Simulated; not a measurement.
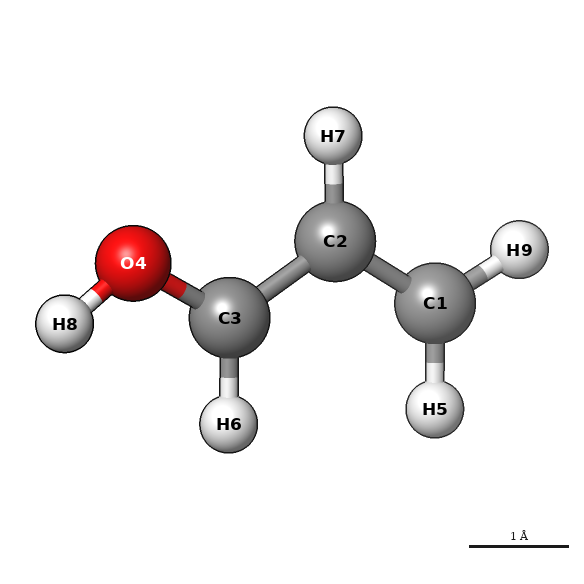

Numbered structure. State: charge +1, singlet. Computed geometry: PBE0-D4/def2-TZVP optimisation. No frequency run is at hand to confirm it as a minimum.

Which atoms are bonded, and how long are the bonds?

```csv
bond,length (Å)
C1–C2,1.349
C1–H5,1.086
C1–H9,1.085
C2–C3,1.404
C2–H7,1.085
C3–O4,1.273
C3–H6,1.092
O4–H8,0.972
```

The PBE0-D4/def2-TZVP run behind this (9 atoms in its input) took 17 s of wall time on 2 threads of Arm Neoverse V2. The host was shared, so the time is rough. The program was a development build.
